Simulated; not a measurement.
**Run report: C2H3FSi, single-point calculation**

The run: single-point calculation of C2H3FSi. Method and program: BLYP/def2-SVP, RKS.

The geometry was optimised with r2SCAN/def2-SVP.

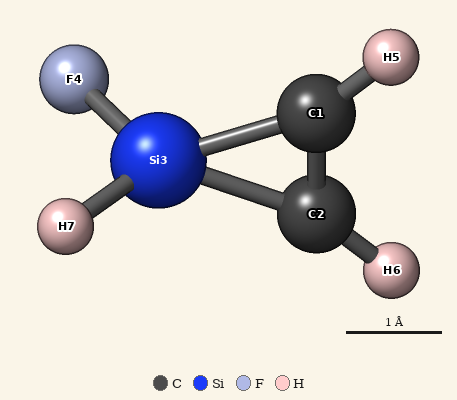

**Figure 1.** The input geometry (ball-and-stick view, seen at a tilt; atoms are numbered from 1 in the order of the input).

### The input
```yaml
basis:
  gaussian: {orbitals: def2-SVP}
crystal:
  periodic: [false, false, false]
  atoms:
    - {symbol: C, position_ang: [0.328997, 0.682453, 1.054569]}
    - {symbol: C, position_ang: [1.058943, -0.079579, 0.203329]}
    - {symbol: Si, position_ang: [-0.643033, 0.101896, -0.338836]}
    - {symbol: F, position_ang: [-1.060305, 1.078371, -1.570558]}
    - {symbol: H, position_ang: [0.557104, 1.222890, 1.980325]}
    - {symbol: H, position_ang: [2.107780, -0.395997, 0.172014]}
    - {symbol: H, position_ang: [-1.685286, -0.943934, -0.296444]}
hamiltonian: {xc: {name: BLYP}}
```

Hardware: 1 thread of Arm Neoverse V2, 24 GiB of memory available, shared host.

Launched with:
```bash
dft run input.yaml --threads 1 --pin off --max-ram 3480MiB --events-out events.jsonl --progress --plain --runs-dir runs
```

### Log
```
Functional definition: BLYP
  name "BLYP"
  parameter beta = 0.0042
  parameter a = 0.04918
  parameter b = 0.132
  parameter c = 0.2533
  parameter d = 0.349
  exchange = b88_x(beta = beta)
  correlation = lyp_c(a = a, b = b, c = c, d = d)
834 factors; their error is unknown
mean field evaluation 1: about -12700.0376 eV, gradient 6.0e1 eV
mean field evaluation 2: about -12675.6042 eV, gradient 1.1e2 eV
mean field evaluation 4: about -12709.0828 eV, gradient 1.0e1 eV
mean field evaluation 8: about -12709.2402 eV, gradient 1.9e-1 eV
mean field evaluation 16: about -12709.2403 eV, gradient 2.5e-5 eV
mean field -12709.24030739 eV, -467.0559666640 hartree, gradient 2.5e-5 eV, S^2 0.000000; 0 other end points of the search recorded, 0 dependent functions left out
reference -12709.24058116 eV, -467.0559767249 hartree; 19, 19 occupied and 56, 56 virtual orbitals, 834 factors
Total energy: -12709.24058116 eV, -467.0559767249 hartree
```

### Key numbers

```json
{"quantity": "outcome", "value": "converged"}
{"quantity": "total energy", "value": "−467.055977 hartree"}
{"quantity": "basis functions", "value": "75"}
{"quantity": "SCF solution under orbital rotations", "value": "stable"}
{"quantity": "wall time", "value": "1.2 s"}
{"quantity": "peak memory", "value": "0.095 GiB"}
```
